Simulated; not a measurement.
## Lattice dynamics of (GaAs)3(MgSe)1 [001] superlattice, started as zinc blende

Wanted: phonon frequencies of (GaAs)3(MgSe)1 [001] superlattice, started as zinc blende and what follows from them.

Main program and level: unnamed code; DFT PBEsol, scalar-relativistic, plane waves, PAW.

The structure was built from a prototype and need not be the compound's stable phase.

**1. Starting point**

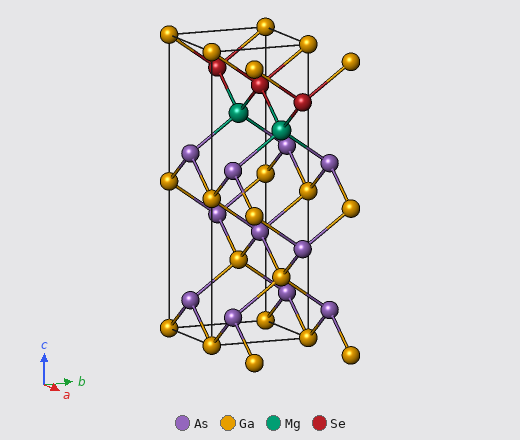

Start, viewed slightly off an axis; arsenic purple, gallium orange, magnesium teal, selenium red. 2×1×1 cells are drawn. Some periodic images of atoms are drawn too.

**2. Coarse relaxation**

A rough relaxation comes first, because large forces or stress need no tight tolerances yet.

input.yaml

```yaml
crystal:
  lattice:
    - [2.855, 2.855, 0.0]
    - [-2.855, 2.855, 0.0]
    - [0.0, 0.0, 11.42]
  atoms:
    - { symbol: As, position: [0.5, 1.0, 0.125] }
    - { symbol: As, position: [0.0, 0.5, 0.375] }
    - { symbol: As, position: [0.5, 1.0, 0.625] }
    - { symbol: Ga, position: [0.0, 0.0, 0.0] }
    - { symbol: Ga, position: [0.5, 0.5, 0.25] }
    - { symbol: Ga, position: [0.0, 0.0, 0.5] }
    - { symbol: Mg, position: [0.5, 0.5, 0.75] }
    - { symbol: Se, position: [0.0, 0.5, 0.875] }
kpoints:
  mp_grid: { grid: [6, 6, 2] }
hamiltonian:
  xc: pbesol
scf:
  occupations: { method: gaussian, width: 0.1 }
output:
  forces: true
  stress: true
  eigenvalues: true
relax:
  adjacent_minimum: "off"
  f_tol: 0.05
  max_steps: 80
  cell: { stress_tol: 0.5 }
```

Command:

```
$ dft run input.yaml --threads 8 --pin off --max-ram 14336MiB --backend cpu --events-out ev --progress --plain --runs-dir out
```

Numbers of over 12 decimals in the logs are rounded to 6 here.

What it wrote:

```text
The last accepted step is kept in <dir> (removed where the run ends without a failure and the disk answers)
Engine: dft, x86_64-unknown-linux-gnu
Pseudopotentials: kind: paw
Pseudopotential: As, paw, valence charge 15, recommended cutoff 420 eV (normal), As.paw
Pseudopotential: Ga, paw, valence charge 13, recommended cutoff 420 eV (normal), Ga.paw
[...]
- [-2.891702, 2.891702, 0]
    - [0, 0, 11.541568]
  atoms:
    - { symbol: As, position: [0.500000, 1.0, 0.129700] }
    - { symbol: As, position: [0, 0.5, 0.371243] }
    - { symbol: As, position: [0.500000, 1.0, 0.611873] }
    - { symbol: Ga, position: [0, 0, 0.012343] }
    - { symbol: Ga, position: [0.500000, 0.5, 0.252663] }
    - { symbol: Ga, position: [0, 0, 0.494941] }
    - { symbol: Mg, position: [0.500000, 0.5, 0.740662] }
    - { symbol: Se, position: [0, 0.5, 0.886576] }
[key lines of the parts left out:]
SCF converged after 5 iterations
Free energy (F): -33008.359401 eV
Fermi energy:    7.496393 eV
P = ⅓ Tr σ = -0.0026 GPa (-0.026 kbar)
```

Wall time 10 s (8 threads of Intel Xeon 6975P-C (Granite Rapids), shared host); peak memory 1 GiB; 75 s of CPU time.

Step by step:

```csv
step,energy less that of the first step (eV),largest force component (eV/Å),pressure (GPa),volume (Å³)
1,0.0000,0.8850,1.16,186.17
2,-0.1992,0.2096,0.28,189.18
3,-0.2138,0.0399,0.00,190.24
4*,-0.2144,0.0402,0.00,190.24
```

Relaxation steps marked * repeat the geometry before them on a plane-wave basis chosen anew for their cell, so energy and pressure can jump there.

The run keeps the 4 symmetry operations that it works with, so distortions that break them were not tested.

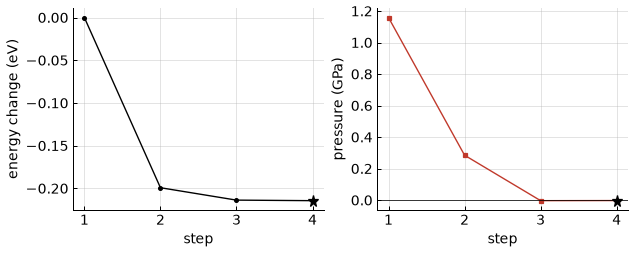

Energy and pressure along the relaxation. Stars mark steps on a basis chosen anew.

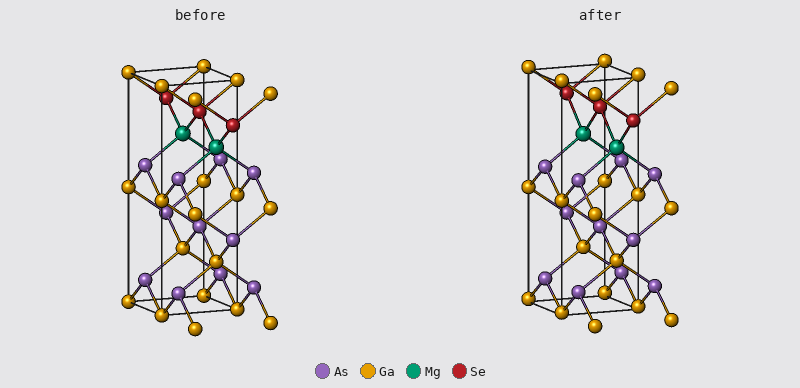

Before and after, at one scale.

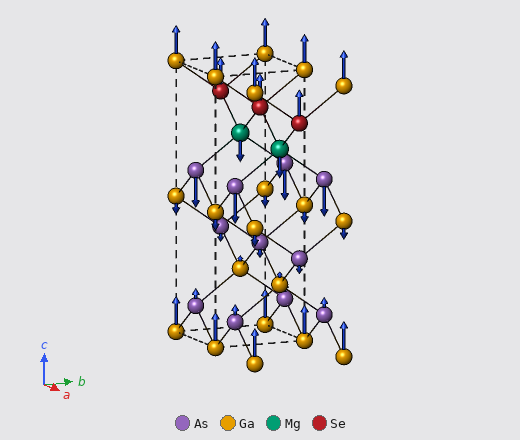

Displacements in the relaxation, exaggerated, measured against the changing cell; the longest in the cell stands for 0.15 Å. 2×1×1 cells are drawn. Some periodic images of atoms are drawn too.

```csv
"conventional cell, symmetrised",before,after,change
a (Å),4.038,4.031,-0.2 %
b (Å),4.038,4.089,+1.3 %
c (Å),11.420,11.542,+1.1 %
volume (Å³/atom),23.27,23.78,+2.2 %
```

The atoms that moved most (Å, as changes of fractional coordinates times the final cell):

```csv
atom,dx,dy,dz,length
As3,0.000,0.000,-0.152,0.152
Ga4,0.000,0.000,0.142,0.142
Se8,0.000,0.000,0.134,0.134
Mg7,0.000,0.000,-0.108,0.108
Ga6,0.000,0.000,-0.058,0.058
As1,0.000,0.000,0.054,0.054
As2,0.000,0.000,-0.043,0.043
Ga5,0.000,0.000,0.031,0.031
```

Numbers from this step:

```
pressure          : -0.002643 GPa
volume per atom   : 23.78 Å³
gap on the k-mesh : 0 eV
```

In this step the volume went from 23.27 to 23.78 Å³/atom.

**3. Bringing the structure to rest**

Harmonic phonons are second derivatives at a point where the forces vanish, and they are wanted at zero stress, so atoms and cell are relaxed first.

input.yaml

```yaml
crystal:
  lattice:
    - [2.8500243221, 2.8500243221, 0.0]
    - [-2.8917020078, 2.8917020078, 0.0]
    - [0.0, 0.0, 11.5415683856]
  atoms:
    - { symbol: As, position: [0.5, 1.0, 0.1296996176] }
    - { symbol: As, position: [0.0, 0.5, 0.3712426006] }
    - { symbol: As, position: [0.5, 1.0, 0.611872535] }
    - { symbol: Ga, position: [0.0, 0.0, 0.012343273] }
    - { symbol: Ga, position: [0.5, 0.5, 0.2526630042] }
    - { symbol: Ga, position: [0.0, 0.0, 0.4949414257] }
    - { symbol: Mg, position: [0.5, 0.5, 0.7406619457] }
    - { symbol: Se, position: [0.0, 0.5, 0.8865755982] }
kpoints:
  mp_grid: { grid: [10, 10, 4] }
hamiltonian:
  xc: pbesol
scf:
  occupations: { method: gaussian, width: 0.1 }
output:
  forces: true
  stress: true
  eigenvalues: true
relax:
  adjacent_minimum: "off"
  f_tol: 0.005
  max_steps: 80
  cell: { stress_tol: 0.05 }
```

What it wrote:

```text
[...]
Crystal: 8 atoms, lattice volume = 190.238 Å³
Basis set: ecut = 420 eV, 3751 PW (Γ), exchange–correlation on 54×60×160 points (8 copies of the dense FFT grid, shifted against one another)
Bands: 66, of which v1, the nominal top of the filled ones, is band 55 counted from 1 (54 counted from 0)
Symmetry: 4 space group operations
[...]
atoms:
    - { symbol: As, position: [0.500000, 1.000000, 0.129915] }
    - { symbol: As, position: [-2.2951345902179186e-19, 0.500000, 0.371380] }
    - { symbol: As, position: [0.500000, 1.000000, 0.611987] }
    - { symbol: Ga, position: [0, 0, 0.012368] }
    - { symbol: Ga, position: [0.500000, 0.500000, 0.252781] }
    - { symbol: Ga, position: [0, 0, 0.494884] }
    - { symbol: Mg, position: [0.500000, 0.500000, 0.739726] }
    - { symbol: Se, position: [-5.481413869387341e-19, 0.500000, 0.886959] }
[key lines of the parts left out:]
SCF converged after 5 iterations
Free energy (F): -33008.383287 eV
Fermi energy:    7.565848 eV
P = ⅓ Tr σ = 0.0004 GPa (0.004 kbar)
```

Wall time 38 s (8 threads); peak memory 1.6 GiB.

The steps of the relaxation:

```csv
step,energy less that of the first step (eV),largest force component (eV/Å),pressure (GPa),volume (Å³)
1,0.0000,0.0885,-0.06,190.24
2,-0.0018,0.0216,-0.02,190.10
3,-0.0019,0.0062,-0.01,190.10
4,-0.0019,0.0008,0.00,190.06
5*,-0.0018,0.0008,0.00,190.06
```

Relaxation steps marked * repeat the geometry before them on a plane-wave basis chosen anew for their cell, so energy and pressure can jump there.

The run keeps the 4 symmetry operations that it works with, so distortions that break them were not tested.

```csv
"conventional cell, symmetrised",before,after,change
a (Å),4.031,4.017,-0.3 %
b (Å),4.089,4.078,-0.3 %
c (Å),11.542,11.602,+0.5 %
volume (Å³/atom),23.78,23.76,-0.1 %
```

The atoms that moved most (Å, as changes of fractional coordinates times the final cell):

```csv
atom,dx,dy,dz,length
Mg7,0.000,0.000,-0.011,0.011
```

Final coordinates:

```cif
data_structure
_symmetry_space_group_name_H-M 'P 1'
_symmetry_Int_Tables_number 1
_cell_length_a 4.0169
_cell_length_b 4.0783
_cell_length_c 11.6017
_cell_angle_alpha 90.000
_cell_angle_beta 90.000
_cell_angle_gamma 90.000
_cell_volume 190.06
loop_
_atom_site_label
_atom_site_type_symbol
_atom_site_fract_x
_atom_site_fract_y
_atom_site_fract_z
_atom_site_occupancy
As1 As 0.50000 0.00000 0.12992 1
As2 As 0.00000 0.50000 0.37138 1
As3 As 0.50000 0.00000 0.61199 1
Ga4 Ga 0.00000 0.00000 0.01237 1
Ga5 Ga 0.50000 0.50000 0.25278 1
Ga6 Ga 0.00000 0.00000 0.49488 1
Mg7 Mg 0.50000 0.50000 0.73973 1
Se8 Se 0.00000 0.50000 0.88696 1
```

Numbers from this step:

```yaml
pressure: 4.31e-4 GPa
volume_per_atom: 23.76 Å³
```

In this step the volume went from 23.78 to 23.76 Å³/atom.

**4. Relaxing to small forces for the phonons**

Phonons need a cell at rest on their own settings, so the relaxation is repeated with tight tolerances on forces and stress, using the mesh and the filling of the phonon run that follows.

input.yaml

```yaml
crystal:
  lattice:
    - [2.8403872105, 2.8403872105, 0.0]
    - [-2.8838027383, 2.8838027383, 0.0]
    - [0.0, 0.0, 11.6016763945]
  atoms:
    - { symbol: As, position: [0.5, 1.0, 0.1299150744] }
    - { symbol: As, position: [0.0, 0.5, 0.3713804909] }
    - { symbol: As, position: [0.5, 1.0, 0.6119869497] }
    - { symbol: Ga, position: [0.0, 0.0, 0.01236776] }
    - { symbol: Ga, position: [0.5, 0.5, 0.2527809438] }
    - { symbol: Ga, position: [0.0, 0.0, 0.4948843252] }
    - { symbol: Mg, position: [0.5, 0.5, 0.7397255029] }
    - { symbol: Se, position: [0.0, 0.5, 0.8869589531] }
kpoints:
  mp_grid: { grid: [12, 12, 4] }
hamiltonian:
  xc: pbesol
scf:
  occupations: { method: methfessel_paxton, width: 0.2 }
output:
  forces: true
  stress: true
  eigenvalues: true
relax:
  adjacent_minimum: "off"
  f_tol: 0.001
  max_steps: 60
  cell: { stress_tol: 0.01 }
```

What it wrote:

```text
[...]
Crystal: 8 atoms, lattice volume = 190.061 Å³
Basis set: ecut = 420 eV, 3743 PW (Γ), exchange–correlation on 54×60×160 points (8 copies of the dense FFT grid, shifted against one another)
Bands: 66, of which v1, the nominal top of the filled ones, is band 55 counted from 1 (54 counted from 0)
Symmetry: 4 space group operations
[...]
- [-2.883944, 2.883944, 0]
    - [0.0, 0, 11.601302]
  atoms:
    - { symbol: As, position: [0.5, 1.0, 0.129935] }
    - { symbol: As, position: [0, 0.5, 0.371413] }
    - { symbol: As, position: [0.5, 1.0, 0.611996] }
    - { symbol: Ga, position: [0, 0, 0.012389] }
    - { symbol: Ga, position: [0.500000, 0.500000, 0.252804] }
    - { symbol: Ga, position: [0, 0, 0.494915] }
    - { symbol: Mg, position: [0.500000, 0.500000, 0.739618] }
    - { symbol: Se, position: [0, 0.5, 0.886931] }
[key lines of the parts left out:]
SCF converged after 8 iterations
Free energy (F): -33008.382760 eV
Fermi energy:    7.583370 eV
P = ⅓ Tr σ = -0.0012 GPa (-0.012 kbar)
```

Elapsed: 34 s, on 8 threads; peak memory 1.8 GiB; 4.4 min of CPU time.

Little changed from the start: no atom moved by 0.005 Å and no cell edge by 0.1 %.

This step gave:

- pressure: -0.001165 GPa

The largest force component left is 0.76 meV/Å and the pressure is -0.001 GPa, within the tolerances set. The cell now holds 23.76 Å³/atom.

**5. Modes at Γ**

The zone centre is the only wavevector solved here; it holds the modes that light can see, as far as symmetry allows. No field response is asked, since the mesh shows no gap.

input.yaml

```yaml
crystal:
  lattice:
    - [2.8401887813, 2.8401887813, 0.0]
    - [-2.8839442861, 2.8839442861, 0.0]
    - [0.0, 0.0, 11.6013022561]
  atoms:
    - { symbol: As, position: [0.5, 1.0, 0.1299345491] }
    - { symbol: As, position: [0.0, 0.5, 0.371413055] }
    - { symbol: As, position: [0.5, 1.0, 0.6119957586] }
    - { symbol: Ga, position: [0.0, 0.0, 0.0123894924] }
    - { symbol: Ga, position: [0.5, 0.5, 0.2528035915] }
    - { symbol: Ga, position: [0.0, 0.0, 0.4949150968] }
    - { symbol: Mg, position: [0.5, 0.5, 0.739617892] }
    - { symbol: Se, position: [0.0, 0.5, 0.8869305646] }
kpoints:
  mp_grid: { grid: [12, 12, 4] }
hamiltonian:
  xc: pbesol
scf:
  occupations: { method: methfessel_paxton, width: 0.2 }
output:
  eigenvalues: true
phonons:
  method: dfpt
```

What it wrote:

```text
zone centre: on kpoints.mp_grid the ground state, and the responses unless they are solved on pairs of k-points, stand on 222 of the mesh's 576 k-points, reduced under 2 symmetry operations, with k and −k counted as one. Each operation leaves every solved displacement unchanged or reverses it
[...]
Crystal: 8 atoms, lattice volume = 190.051 Å³
Basis set: ecut = 420 eV, 3743 PW (Γ), exchange–correlation on 54×60×160 points (8 copies of the dense FFT grid, shifted against one another)
Bands: 66, of which v1, the nominal top of the filled ones, is band 55 counted from 1 (54 counted from 0)
Symmetry: 4 space group operations
k-points: 222 of 576 (irreducible under 2 space group operations, time reversal used)
[...]
SCF iter   1: F=—  HF=-33008.396894 eV  |F-HF|=—  |Δ(HF+E_count)|=         —  Δρ=2.88e-3  dr2=4.03e-2  ethr=1.77e-3  ⟨swp⟩=5.8  Hψ=50334  notcnv=0
[...]
SCF iter  20: F=-33008.382760 eV  HF=-33008.382760 eV  |F-HF|=7.28e-12  |Δ(HF+E_count)|=    0.00e0  S|Δr|=    0.00e0  Δρ=3.10e-8  dr2=9.32e-12  ethr=1.00e-12  ⟨swp⟩=9.5  Hψ=77819  notcnv=0
SCF 1 converged in 20 iterations: F = -33008.382760 eV  dr2 = 9.32e-12
[...]
DFPT response loops at Γ: preconditioner auto → Kerker (q_TF=auto, 2.491 Å⁻¹) (partly filled bands, converged f_vac=0.081); β = 1.00, the filter's whole step (`scf.mixing.beta` (0.50) is not read by the response loops under this deck's `scf.mixing.preconditioner`; to damp them name `kerker` or `kerker_dos`, under which they read `scf.mixing.beta`, and type it under 1.00, their step now; both keys bind the ground state too); Broyden in place of MSR1
SCF converged after 20 iterations
[...]
Free energy (F): -33008.382760 eV
[...]
Internal energy: -33008.384470 eV  (E = F + TS)
E sigma→0 (E₀):  -33008.383188 eV
Entropy (-TS):   0.001709 eV (0.214 meV/atom)
Fermi energy:    7.583371 eV
[...]
--- Band table (eV; the first three rows and the last of 222) ---
  k-point 0: bands = [... 51 lower, 5.9391, 6.7123, 6.9364, 7.4346, 7.4696, 8.4817, 8.6739, 9.3927, ... 7 higher]
  k-point 1: bands = [... 51 lower, 6.0074, 6.0759, 6.8649, 7.4028, 7.9954, 8.5326, 8.6797, 9.3733, ... 7 higher]
  k-point 2: bands = [... 51 lower, 6.0580, 6.0774, 6.7796, 7.3327, 8.3371, 8.5430, 8.8449, 9.3823, ... 7 higher]
  k-point 221: bands = [... 51 lower, 4.3769, 4.4743, 5.0914, 5.2310, 9.2533, 9.3124, 9.5366, 9.6582, ... 7 higher]
--- Phonons (Γ-DFPT): 16 representative perturbations + reference, on 222 of 576 k-points (Σ response iterations 56) ---
  k mesh reduced under 2 symmetry operations, with k and −k counted as one. Each operation leaves every solved displacement unchanged or reverses it
  ASR residual: 3.179e-5 → 0.000e0 eV/Å²; symmetrization residual: 7.335e-6 eV/Å²
  ASR residual per site (eV/Å²): 3.16e-5 1.38e-5 2.35e-5 3.18e-5 1.80e-5 2.27e-5 2.36e-5 2.37e-5
  Γ frequencies (cm⁻¹): 0.00 0.00 0.00 50.40 55.16 59.94 65.15 68.09 72.64 110.24 133.17 182.98 198.68 222.71 224.03 235.04 238.17 252.69 256.43 262.70 262.72 272.86 305.94 327.57
  non-analytic LO–TO correction: not included (Born effective charges unavailable; polar crystals: no LO–TO splitting at Γ)
```

The job ended after 5.9 min (8 threads; peak memory 8.1 GiB; 44 min of CPU time).

Reading the cycles: dr2 is the Hartree energy of the density residual (eV), the measure of convergence; HF is the Harris–Foulkes estimate of the energy, which meets the free energy F at convergence.

Numbers from this step:

* sum-rule residual before enforcement: 3.18e-5 eV/Å²
* point group: mm2
* highest optical mode at the zone centre (no LO-TO term): 327.6 cm⁻¹
* lowest optical zone-centre mode: 50.4 cm⁻¹

(Continued in part 2 of 2.)

[Logs are printed without paths, hosts, clocks, repeated set-up lines and the standing remarks that a program may print on its own settings, such as how far it seeks lower states.]

[Hosts, paths, dates, database ids (printed as entryN), source tags and the programs' standing remarks are cut or masked in the printed files.]
